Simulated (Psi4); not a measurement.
# triplet CCl2: levels of theory compared

We compute a comparison of 4 runs (UHF/STO-3G, U-wB97X-V/def2-TZVPP, UHSE06/def2-TZVPP, UMP3/def2-TZVPP) of triplet CCl2. 

The results are computed with Psi4 1.11.

## Step 1: The molecule

CCl2 has 3 atoms, charge 0, and is taken as a triplet. SMILES of the parent species: `Cl[C]Cl`. Geometry: relaxed at PBE0-D4/def2-TZVP. That shape belongs to the parent species and isn't relaxed for this state.

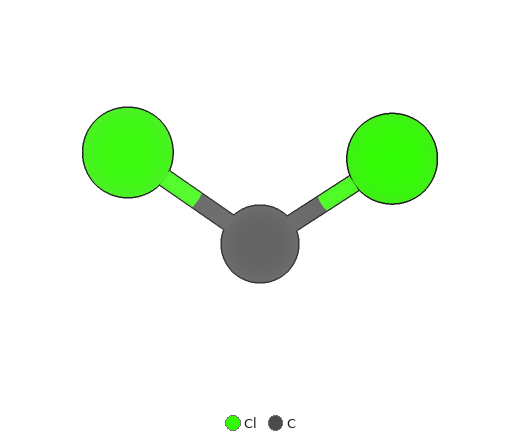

The structure, seen from a chosen angle (chlorine green, carbon dark grey).

## Step 2: Energy and gradient at UHF/STO-3G (run 1)

Input file ccl2.inp:

```
memory 1600 MB

molecule mol {
  0 3
  Cl     2.33702430    -0.62228681     1.21755054
  C     -0.43766057    -1.10567876    -0.35867002
  Cl    -1.89936373     1.72815454    -0.85888052
  units bohr
  symmetry c1
}

set {
  basis STO-3G
  reference uhf
  puream true
  e_convergence 1e-09
  d_convergence 1e-08
  scf_type pk
  maxiter 200
}

E, wfn = gradient('scf', return_wfn=True)
oeprop(wfn, 'QUADRUPOLE', 'DIPOLE', 'MULLIKEN_CHARGES', title='SCF')
print_variables()
```

Started as:

```bash
$ psi4 -i ccl2.inp -o ccl2.out -n 1
```

ccl2.out:

```text
Psi4 1.11 release

gradient() will perform analytic gradient computation.

   => Loading Basis Set <=

    Name: STO-3G
    Role: ORBITAL
    Keyword: BASIS

         ---------------------------------------------------------
                                   SCF
                              UHF Reference
                        1 Threads,   1525 MiB Core
         ---------------------------------------------------------

  ==> Geometry <==

    Molecular point group: c1
    Full point group: Cs

    Geometry (in Bohr), charge = 0, multiplicity = 3:

[... 87 lines left out ...]
   @UHF iter   2:  -946.42749956855278   -5.01698e-02   2.90294e-03 ADIIS/DIIS
[... 5 lines left out ...]
   @UHF iter   8:  -946.43488192042446   -2.61030e-08   1.23745e-06 DIIS
[... 8 lines left out ...]
   @Spin Contamination Metric:   1.235395248E-02
[... 44 lines left out ...]
  @UHF Final Energy:  -946.43488192237783
[... 29 lines left out ...]
 Dipole Y            :         -0.2455412           -0.2363729           -0.4819141
[... 101 lines left out ...]
  "SCF TOTAL ENERGY"         =>    -946.434881922378
[... 2 lines left out ...]
  Array Variable Map:
  ----------------------------------------------------------------------------
  "CURRENT DIPOLE"           =>      -0.241357939855 ... -0.000000000000 1 by 3
  "CURRENT GRADIENT"         =>      -0.057981168101 ... -0.000000000000 3 by 3
  "HF TOTAL GRADIENT"        =>      -0.057981168101 ... -0.000000000000 3 by 3
  "SCF DIPOLE"               =>      -0.241357939855 ... -0.000000000000 1 by 3
  "SCF QUADRUPOLE"           =>     -22.486617930621 ... -20.993507103897 1 by 6
  "SCF TOTAL ENERGIES"       =>    -945.484423538755 ... -946.434881922378 1 by 13
  "SCF TOTAL GRADIENT"       =>      -0.057981168101 ... -0.000000000000 3 by 3

    Psi4 run time: 0:00:00.57
```

Run time: 1.6 s. Hardware: 1 thread of Intel Xeon Platinum 8375C at 2.90GHz (Ice Lake), shared host; peak memory 0.18 GiB.

## Step 3: A single-point energy at U-wB97X-V/def2-TZVPP (run 2)

Input file input.json:

```json
{
  "schema_name": "qcschema_input",
  "schema_version": 1,
  "molecule": {
    "schema_name": "qcschema_molecule",
    "schema_version": 2,
    "symbols": ["Cl", "C", "Cl"],
    "geometry": [2.3370243, -0.62228681, 1.21755054, -0.43766057, -1.10567876, -0.35867002, -1.89936373, 1.72815454, -0.85888052],
    "molecular_charge": 0,
    "molecular_multiplicity": 3,
    "fix_symmetry": "c1"
  },
  "driver": "energy",
  "model": {
    "method": "wb97x-v",
    "basis": "def2-TZVPP"
  },
  "keywords": {
    "reference": "uks",
    "puream": true,
    "e_convergence": 1e-09,
    "d_convergence": 1e-08,
    "scf_type": "pk",
    "dft_radial_points": 99,
    "dft_spherical_points": 590,
    "maxiter": 200
  }
}
```

Started as:

```bash
$ psi4 --qcschema input.json -n 1 --memory 1600MB
```

stdout:

```text
Psi4 1.11 release

   => Loading Basis Set <=

    Name: DEF2-TZVPP
    Role: ORBITAL
    Keyword: BASIS

         ---------------------------------------------------------
                                   SCF
                              UKS Reference
                        1 Threads,   1525 MiB Core
         ---------------------------------------------------------

  ==> Geometry <==

    Molecular point group: c1
    Full point group: Cs

    Geometry (in Bohr), charge = 0, multiplicity = 3:

[... 89 lines left out ...]
    Weights Tolerance      =       1.00E-15
[... 57 lines left out ...]
   @UKS iter   3:  -958.24407479741217   -2.57825e-03   1.77551e-04 ADIIS/DIIS
[... 4 lines left out ...]
   @UKS iter   8:  -958.24502761110148   -8.49110e-07   1.63610e-06 DIIS
[... 4 lines left out ...]
   @UKS iter  13:  -958.24502772460460   -8.07177e-12   5.64618e-09 DIIS
[... 12 lines left out ...]
   @S   Expected:                1.000000000E+00
[... 54 lines left out ...]
    One-Electron Energy =               -1556.0660470714778967
[... 4 lines left out ...]
    Total Energy =                       -958.2450277246045971
[... 10 lines left out ...]
Computation Completed

Properties will be evaluated at   0.000000,   0.000000,   0.000000 [a0]

Properties computed using the SCF density matrix

 Multipole Moments:

 ------------------------------------------------------------------------------------
     Multipole            Electronic (a.u.)      Nuclear  (a.u.)        Total (a.u.)
 ------------------------------------------------------------------------------------

 L = 1.  Multiply by 2.5417464519 to convert [e a0] to [Debye]
 Dipole X            :          0.1535266           -0.1183992            0.0351275
 Dipole Y            :          0.3063960           -0.2363729            0.0700231
 Dipole Z            :         -0.0000000            0.0000000           -0.0000000
 Magnitude           :                                                    0.0783401

 ------------------------------------------------------------------------------------

	total time  =         43 seconds =       0.72 minutes

    Psi4 run time: 0:00:42.66
```

The result, in JSON:

```text
{
 "driver": "energy",
 "model": {
  "method": "wb97x-v",
  "basis": "def2-TZVPP"
 },
 "success": true,
 "return_result": -958.2450277246046,
 "properties": {
  "calcinfo_nbasis": 115,
  "calcinfo_nmo": 115,
  "calcinfo_nalpha": 21,
  "calcinfo_nbeta": 19,
  "calcinfo_natom": 3,
  "nuclear_repulsion_energy": 118.0340690410606,
  "return_energy": -958.2450277246046,
  "scf_one_electron_energy": -1556.066047071478,
  "scf_two_electron_energy": 526.1026709466445,
  "scf_vv10_energy": 0.16531090995364542,
  "scf_xc_energy": -46.481031550785374,
  "scf_dipole_moment": [0.03512746432993319, 0.07002312305975056, -5.628159492907191e-12],
  "scf_total_energy": -958.2450277246046,
  "scf_iterations": 13
 }
}
```

It took 44 s on 1 thread of Intel Xeon Platinum 8375C at 2.90GHz (Ice Lake), shared host; peak memory 0.83 GiB.

Run 3 isn't shown in full; the table further down has it.

## Step 4: The energy at UMP3/def2-TZVPP (run 4)

Input file job.json:

```json
{
  "schema_name": "qcschema_input",
  "schema_version": 1,
  "molecule": {
    "schema_name": "qcschema_molecule",
    "schema_version": 2,
    "symbols": ["Cl", "C", "Cl"],
    "geometry": [2.3370243, -0.62228681, 1.21755054, -0.43766057, -1.10567876, -0.35867002, -1.89936373, 1.72815454, -0.85888052],
    "molecular_charge": 0,
    "molecular_multiplicity": 3,
    "fix_symmetry": "c1"
  },
  "driver": "energy",
  "model": {
    "method": "mp3",
    "basis": "def2-TZVPP"
  },
  "keywords": {
    "reference": "uhf",
    "puream": true,
    "e_convergence": 1e-09,
    "d_convergence": 1e-08,
    "scf_type": "pk",
    "num_frozen_docc": 11,
    "maxiter": 200,
    "mp_type": "conv"
  }
}
```

Started as:

```bash
$ psi4 --qcschema job.json -n 1 --memory 1600MB
```

stdout:

```text
Psi4 1.11 release

   => Loading Basis Set <=

    Name: DEF2-TZVPP
    Role: ORBITAL
    Keyword: BASIS

         ---------------------------------------------------------
                                   SCF
                              UHF Reference
                        1 Threads,   1525 MiB Core
         ---------------------------------------------------------

  ==> Geometry <==

    Molecular point group: c1
    Full point group: Cs

    Geometry (in Bohr), charge = 0, multiplicity = 3:

[... 89 lines left out ...]
   @UHF iter   4:  -956.78735607675617   -3.85784e-03   1.69885e-04 DIIS/ADIIS
[... 6 lines left out ...]
   @UHF iter  11:  -956.78843275470808   -1.23431e-08   2.38946e-07 DIIS
[... 9 lines left out ...]
   @S^2 Expected:                2.000000000E+00
[... 56 lines left out ...]
    One-Electron Energy =               -1555.8059176420460972
[... 61 lines left out ...]
  CCL_ENERGY                    => (empty)
[... 107 lines left out ...]
  RMS_MOGRAD_CONVERGENCE        => (empty)
[... 52 lines left out ...]
	MP2 Total Energy (a.u.)            :  -957.26870248460511
[... 2 lines left out ...]
	Computing MP3 energy using SCF MOs (Canonical MP3)...
	==============================================================================
	Nuclear Repulsion Energy (a.u.)    :   118.03406904106060
	SCF Energy (a.u.)                  :  -956.78843275637360
	REF Energy (a.u.)                  :  -956.78843275637360
	Alpha-Alpha Contribution (a.u.)    :    -0.07261231164103
	Alpha-Beta Contribution (a.u.)     :    -0.39136838927212
	Beta-Beta Contribution (a.u.)      :    -0.05401509403253
	MP2.5 Correlation Energy (a.u.)    :    -0.49913276158861
	MP2.5 Total Energy (a.u.)          :  -957.28756551796221
	SCS-MP3 Total Energy (a.u.)        :  -957.26357049750914
	3rd Order Energy (a.u.)            :    -0.03772606671419
	MP3 Correlation Energy (a.u.)      :    -0.51799579494568
	MP3 Total Energy (a.u.)            :  -957.30642855131930
	==============================================================================

	total time  =         27 seconds =       0.45 minutes

    Psi4 run time: 0:00:32.65
```

The result, in JSON:

```text
{
 "driver": "energy",
 "model": {
  "method": "mp3",
  "basis": "def2-TZVPP"
 },
 "success": true,
 "return_result": -957.3064285513193,
 "properties": {
  "calcinfo_nbasis": 115,
  "calcinfo_nmo": 115,
  "calcinfo_nalpha": 21,
  "calcinfo_nbeta": 19,
  "calcinfo_natom": 3,
  "nuclear_repulsion_energy": 118.0340690410606,
  "return_energy": -957.3064285513193,
  "scf_one_electron_energy": -1555.805917642046,
  "scf_two_electron_energy": 480.983415844612,
  "scf_dipole_moment": [-0.05891171601266343, -0.11770218371174113, 4.4775776172542207e-13],
  "scf_total_energy": -956.7884327563736,
  "scf_iterations": 15,
  "mp2_same_spin_correlation_energy": -0.12763551856261238,
  "mp2_opposite_spin_correlation_energy": -0.35263420966893955,
  "mp2_singles_energy": 0.0,
  "mp2_doubles_energy": -0.4802697282315519,
  "mp2_correlation_energy": -0.48026972823151937,
  "mp2_total_energy": -957.2687024846051
 }
}
```

It took 34 s on 1 thread of Intel Xeon Platinum 8375C at 2.90GHz (Ice Lake), shared host; peak memory 1.5 GiB.

## Step 5: Overview of the runs

```csv
run,level,task,frozen core orbitals,mp type,energy (Eh),dipole moment (D),HOMO energy (eV),LUMO energy (eV),wall time
1,UHF/STO-3G,gradient,0,–,-946.434882,1.37,-9.31,3.80,1.6 s
2,U-wB97X-V/def2-TZVPP,energy,0,–,-958.245028,0.20,-8.80,-2.19,44 s
3,UHSE06/def2-TZVPP,energy,0,–,-958.093711,0.19,-6.09,-4.49,34 s
4,UMP3/def2-TZVPP,energy,11,conv,-957.306429,–,-10.39,0.62,34 s
```

## Step 6: Summary of results

```
                                                         quantity          value
                                              run 4: total energy  -957.30643 Eh
run 4: HOMO energy (Hartree–Fock orbitals) (highest over α and β)      -10.39 eV
 run 4: LUMO energy (Hartree–Fock orbitals) (lowest over α and β)        0.62 eV
              run 4: correlation energy (11 core orbitals frozen)     -518.0 mEh
                                                      run 4: ⟨S²⟩          2.023
```

Among the runs that give it from their own density at one geometry, the dipole moment runs from 0.19 D (UHSE06/def2-TZVPP) to 1.37 D (UHF/STO-3G). Basis or surroundings differ between these two runs. Totals of different functionals can't be ranked against each other. All runs together took 1.9 min, the longest 44 s.
